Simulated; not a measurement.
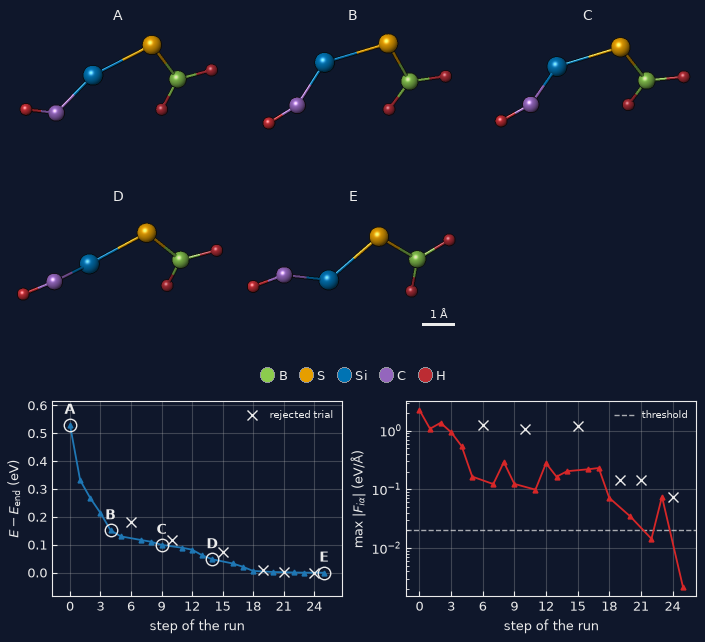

Frames of a relaxation of CH3BSSi, marked on the history of the run. The picture is a ball-and-stick view, seen at a tilt.

The run was meant to prepare an end point of a later path (hydrogen shift) calculation, from a guessed geometry; whether the relaxed structure still is that end point isn't judged here.

All numbers below come from an electronic-structure code, RKS PBE0-D4/def2-SVP.

Input
```yaml
crystal:
  periodic: [false, false, false]
  atoms:
    - { symbol: B, position_ang: [-0.3548, 1.77523, 0.20235] }
    - { symbol: S, position_ang: [1.07585, 0.94378, 0.76701] }
    - { symbol: Si, position_ang: [0.69238, -1.0825, 0.1489] }
    - { symbol: C, position_ang: [-0.09507, -2.3783, -0.61927] }
    - { symbol: H, position_ang: [-0.38965, 2.92657, 0.40131] }
    - { symbol: H, position_ang: [-1.21562, 1.20257, -0.33834] }
    - { symbol: H, position_ang: [0.28691, -3.38734, -0.56196] }
basis:
  gaussian: { orbitals: def2-SVP }
hamiltonian:
  xc: pbe0
  dispersion: d4
relax:
  f_tol: 0.02
  max_steps: 50
```

Launched with:
```bash
dft run input.yaml --threads 1 --pin off --max-ram 2048MiB --backend cpu --events-out ev --progress --plain --runs-dir out
```

**Describe the path.**

Over 19 accepted moves (25 points after the start) the energy falls by 0.530 eV. Largest force component: 2.2 eV/Å at the start, 0.0021 eV/Å at the end. The line search rejected the trial steps at points 6, 10, 15, 19, 21, 24 of the run, counted from 0. The forces were under the threshold at step 22 (counted from 0), but the run went on from there. The atom that moves furthest after the best rigid fit is Si3 (0.90 Å). Largest moves by element: Si 0.90 Å, C 0.79 Å, H 0.54 Å, S 0.43 Å, B 0.16 Å. Some distances before and after: Si3–C4 1.700 → 1.655 Å, B1–S2 1.748 → 1.785 Å, B1–H5 1.169 → 1.204 Å, C4–H7 1.080 → 1.090 Å. Bond angles that change, for instance: S2–Si3–C4 158.4° → 123.7°, Si3–C4–H7 121.6° → 150.0°. Among other motions, groups turn about S2–Si3 by about 170°. From step 0 to 4: H7 moves most (0.56 Å), energy −0.378 eV. From step 4 to 9: Si3 moves most (0.46 Å), energy −0.052 eV. From step 9 to 14: Si3 moves most (0.52 Å), energy −0.052 eV. From step 14 to 25: Si3 moves most (0.51 Å), energy −0.048 eV.

| step | E − E(0), eV | largest force component, eV/Å | note |
| --- | --- | --- | --- |
| 0 | 0.0000 | 2.2380 |  |
| 1 | -0.1985 | 1.0770 |  |
| 2 | -0.2629 | 1.3600 |  |
| 3 | -0.3162 | 0.9410 |  |
| 4 | -0.3784 | 0.5451 |  |
| 5 | -0.4000 | 0.1652 |  |
| 6 | -0.3479 | 1.2504 | rejected |
| 7 | -0.4131 | 0.1231 |  |
| 8 | -0.4194 | 0.2911 |  |
| 9 | -0.4306 | 0.1239 |  |
| 10 | -0.4122 | 1.0496 | rejected |
| 11 | -0.4406 | 0.0988 |  |
| 12 | -0.4477 | 0.2788 |  |
| 13 | -0.4681 | 0.1642 |  |
| 14 | -0.4823 | 0.2040 |  |
| 15 | -0.4543 | 1.2149 | rejected |
| 16 | -0.4972 | 0.2199 |  |
| 17 | -0.5091 | 0.2310 |  |
| 18 | -0.5240 | 0.0716 |  |
| 19 | -0.5201 | 0.1426 | rejected |
| 20 | -0.5278 | 0.0345 |  |
| 21 | -0.5260 | 0.1431 | rejected |
| 22 | -0.5294 | 0.0144 |  |
| 23 | -0.5301 | 0.0752 |  |
| 24 | -0.5298 | 0.0754 | rejected |
| 25 | -0.5302 | 0.0021 |  |

The PBE0-D4/def2-SVP relaxation behind this (7 atoms in its input) took 89 s of wall time on one thread of Arm Neoverse V1, with a peak memory of 0.15 GiB. The host was shared with other jobs. The program was a development build.
